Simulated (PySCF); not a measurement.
Geometry relaxation, with input and output: O₂

O₂, multiplicity 3, computed with PBE/6-31G*, UKS (PySCF 2.14.0).

The geometry comes from this level: GFN2-xTB symmetrised. Figures and captions count atoms from 1; the log counts them from 0 in places.

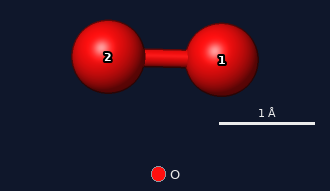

**Figure 1.** The structure as given in the input (ball-and-stick view, seen at a tilt; atoms are numbered from 1 in the order of the input).

## Summary

- outcome: converged
- total energy: −150.176948 hartree
- basis functions: 28
- ⟨S²⟩: 2.003
- zero-point energy: 0.003589 hartree
- dipole moment: 0.00 D
- wavenumbers, lowest and highest: 1575 cm⁻¹
- hardware: 1 thread of Arm Neoverse N1, 24 GiB of memory available, shared host
- wall time: 20 s
- peak memory: 0.53 GiB

## Input file (calc.py)
```python
# O=O
from pyscf import gto, dft, symm
from pyscf.hessian import thermo
from pyscf.geomopt.geometric_solver import kernel as optimise

system = gto.M(
    atom='mol.xyz',
    spin=2,
    max_memory=1860,
    charge=0,
    verbose=3,
    basis='6-31g*',
)

mf = dft.UKS(system)
mf.xc = 'pbe'
mf.conv_tol = 1e-10
mf.grids.level = 4
converged, mol_eq = optimise(mf, maxsteps=80)
print('converged:', converged)
print(mol_eq.tostring())

mf.reset(mol_eq)
system = mol_eq
mf.kernel()
e_tot = mf.e_tot
print('E(%s) = %.9f' % ('PBE', e_tot))
hess = mf.Hessian().kernel()
modes = thermo.harmonic_analysis(system, hess)
thermo.dump_normal_mode(system, modes)
symm.geom.TOLERANCE = 1e-3  # for the symmetry number
th = thermo.thermo(mf, modes['freq_au'], 298.15, 101325)
thermo.dump_thermo(system, th)
```

## File mol.xyz
```
2

O      0.000000     0.000000    -0.605041
O      0.000000     0.000000     0.605041
```

Run as:
```bash
OMP_NUM_THREADS=1 python calc.py
```

## The program's output
```
#|     Arguments passed to driver run_optimizer():      |#
customengine              <pyscf.geomopt.geometric_solver.PySCFEngine object>
maxiter                   80
----------------------------------------------------------
Custom engine selected.
Bonds will be generated from interatomic distances less than 1.20 times sum of covalent radii
6 internal coordinates being used (instead of 6 Cartesians)
Internal coordinate system (atoms numbered from 1):
Distance 1-2
Translation-X 1-2
Translation-Y 1-2
Translation-Z 1-2
Rotation-A 1-2
Rotation-B 1-2
Rotation-C 1-2
<class 'geometric.internal.Distance'> : 1
<class 'geometric.internal.TranslationX'> : 1
<class 'geometric.internal.TranslationY'> : 1
<class 'geometric.internal.TranslationZ'> : 1
<class 'geometric.internal.RotationA'> : 1
<class 'geometric.internal.RotationB'> : 1
<class 'geometric.internal.RotationC'> : 1
> ===== Optimization Info: ====
> Job type: Energy minimization
> Maximum number of optimization cycles: 80
> Initial / maximum trust radius (Angstrom): 0.100 / 0.300
> Convergence Criteria:
> Will converge when all 5 criteria are reached:
>  |Delta-E| < 1.00e-06
>  RMS-Grad  < 3.00e-04
>  Max-Grad  < 4.50e-04
>  RMS-Disp  < 1.20e-03
>  Max-Disp  < 1.80e-03
> === End Optimization Info ===

Geometry optimization cycle 1
Cartesian coordinates (Angstrom)
 Atom        New coordinates             dX        dY        dZ
   O   0.000000   0.000000  -0.605041    0.000000  0.000000  0.000000
   O   0.000000   0.000000   0.605041    0.000000  0.000000  0.000000

WARN: Mole.unit (angstrom) is changed to Bohr

WARN: HOMO -0.235100999260236 >= LUMO -0.235100999260242

converged SCF energy = -150.176498804648  <S^2> = 2.0030862  2S+1 = 3.0020567
--------------- UKS_Scanner gradients ---------------
         x                y                z
0 O    -0.0000000000     0.0000000000     0.0271448955
1 O     0.0000000000    -0.0000000000    -0.0271448955
----------------------------------------------
cycle 1: E = -150.176498805  dE = -150.176  norm(grad) = 0.0383887
Step    0 : Gradient = 2.714e-02/2.714e-02 (rms/max) Energy = -150.1764988046
Hessian Eigenvalues: 5.00000e-02 5.00000e-02 5.00000e-02 ... 5.00000e-02 5.00000e-02 9.99161e-01

Geometry optimization cycle 2
Cartesian coordinates (Angstrom)
 Atom        New coordinates             dX        dY        dZ
   O   0.000000  -0.000000  -0.612229    0.000000 -0.000000 -0.007188
   O  -0.000000   0.000000   0.612229   -0.000000  0.000000  0.007188
converged SCF energy = -150.176931517201  <S^2> = 2.0031204  2S+1 = 3.0020795
--------------- UKS_Scanner gradients ---------------
         x                y                z
0 O    -0.0000000000    -0.0000000000     0.0050887784
1 O    -0.0000000000     0.0000000000    -0.0050887784
----------------------------------------------
cycle 2: E = -150.176931517  dE = -0.000432713  norm(grad) = 0.00719662
Step    1 : Displace = 7.188e-03/7.188e-03 (rms/max) Trust = 1.000e-01 (=) Grad = 5.089e-03/5.089e-03 (rms/max) E (change) = -150.1769315172 (-4.327e-04) Quality = 1.174
Hessian Eigenvalues: 5.00000e-02 5.00000e-02 5.00000e-02 ... 5.00000e-02 5.00000e-02 8.11851e-01

Geometry optimization cycle 3
Cartesian coordinates (Angstrom)
 Atom        New coordinates             dX        dY        dZ
   O   0.000000   0.000000  -0.613888    0.000000  0.000000 -0.001658
   O   0.000000  -0.000000   0.613888    0.000000 -0.000000  0.001658
converged SCF energy = -150.176948391101  <S^2> = 2.0031279  2S+1 = 3.0020846
--------------- UKS_Scanner gradients ---------------
         x                y                z
0 O    -0.0000000000     0.0000000000     0.0003148250
1 O    -0.0000000000     0.0000000000    -0.0003148250
----------------------------------------------
cycle 3: E = -150.176948391  dE = -1.68739e-05  norm(grad) = 0.00044523
Step    2 : Displace = 1.658e-03/1.658e-03 (rms/max) Trust = 1.414e-01 (+) Grad = 3.148e-04/3.148e-04 (rms/max) E (change) = -150.1769483911 (-1.687e-05) Quality = 1.058
Hessian Eigenvalues: 5.00000e-02 5.00000e-02 5.00000e-02 ... 5.00000e-02 5.00000e-02 7.61624e-01

Geometry optimization cycle 4
Cartesian coordinates (Angstrom)
 Atom        New coordinates             dX        dY        dZ
   O   0.000000  -0.000000  -0.613997    0.000000 -0.000000 -0.000109
   O   0.000000  -0.000000   0.613997    0.000000 -0.000000  0.000109
converged SCF energy = -150.17694845685  <S^2> = 2.0031284  2S+1 = 3.0020849
--------------- UKS_Scanner gradients ---------------
         x                y                z
0 O     0.0000000000    -0.0000000000     0.0000039799
1 O     0.0000000000     0.0000000000    -0.0000039799
----------------------------------------------
cycle 4: E = -150.176948457  dE = -6.57487e-08  norm(grad) = 5.62849e-06
```

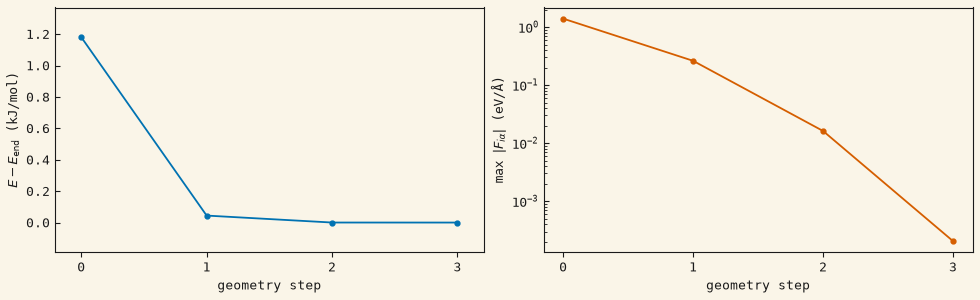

**Figure 2.** Progress of the relaxation, step by step (steps are counted from 0). The largest moves after the best rigid fit, 0.009 Å, are those of O1 and O2. Among the contacts that change: O1–O2 1.210 → 1.228 Å. After 3 geometry steps the energy has fallen by 1.18 kJ/mol. Largest force component: 1.4 eV/Å at the start, 0.0002 eV/Å at the end. (Atoms are counted from 1 in the order of the input.)

```
Step    3 : Displace = 1.094e-04/1.094e-04 (rms/max) Trust = 2.000e-01 (+) Grad = 3.980e-06/3.980e-06 (rms/max) E (change) = -150.1769484568 (-6.575e-08) Quality = 1.010
Hessian Eigenvalues: 5.00000e-02 5.00000e-02 5.00000e-02 ... 5.00000e-02 5.00000e-02 7.61624e-01
Converged! =D

converged: True
O           0.00000000       -0.00000000       -0.61399711
O           0.00000000       -0.00000000        0.61399711

WARN: HOMO -0.238677947802921 >= LUMO -0.238677947802921

converged SCF energy = -150.17694845685  <S^2> = 2.0031284  2S+1 = 3.0020849
E(PBE) = -150.176948457
Mode                                 0
Irrep
Freq [cm^-1]                     1575.4584
Reduced mass [au]                  15.9990
Force const [Dyne/A]               23.3968
Char temp [K]                    2266.7339
Normal mode                   x     y     z
       0   O                -0.00  0.00 -0.18
       1   O                 0.00 -0.00  0.18
temperature 298.1500 [K]
pressure 101325.00 [Pa]
Rotational constants [GHz] inf 41.89495 41.89495
Symmetry number 2
Zero-point energy (ZPE) 0.00359 [Eh]   9423.334 [J/mol]
                           tot       elec      trans        rot        vib
Entropy [J/mol/K]       205.255      9.134    151.969     44.116      0.036
Cv [J/mol/K]             21.026      0.000     12.472      8.314      0.240
Cp [J/mol/K]             29.341      0.000     20.786      8.314      0.240
Internal energy [J/mol]                      3718.434   2478.956   9432.746
Internal energy [Eh]   -150.17100  -150.17695
Enthalpy [J/mol]                             6197.391   2478.956   9432.746
Enthalpy [Eh]          -150.17005
Gibbs free energy [J/mol]                  -39112.055 -10674.375   9422.097
Gibbs free energy [Eh] -150.19336
```

## Trajectory as extended XYZ (Å, eV, eV/Å), 4 frames, from step=0 to step=3
```
2
Properties=species:S:1:pos:R:3:forces:R:3 step=0 energy=-4086.51071
O     0.0000    0.0000   -0.6050    0.0000   0.0000  -1.3958
O     0.0000    0.0000    0.6050    0.0000   0.0000   1.3958
2
Properties=species:S:1:pos:R:3:forces:R:3 step=1 energy=-4086.52249
O     0.0000    0.0000   -0.6122    0.0000   0.0000  -0.2617
O     0.0000    0.0000    0.6122    0.0000   0.0000   0.2617
2
Properties=species:S:1:pos:R:3:forces:R:3 step=2 energy=-4086.52295
O     0.0000    0.0000   -0.6139    0.0000   0.0000  -0.0162
O     0.0000    0.0000    0.6139    0.0000   0.0000   0.0162
2
Properties=species:S:1:pos:R:3:forces:R:3 step=3 energy=-4086.52295
O     0.0000    0.0000   -0.6140    0.0000   0.0000  -0.0002
O     0.0000    0.0000    0.6140    0.0000   0.0000   0.0002
```
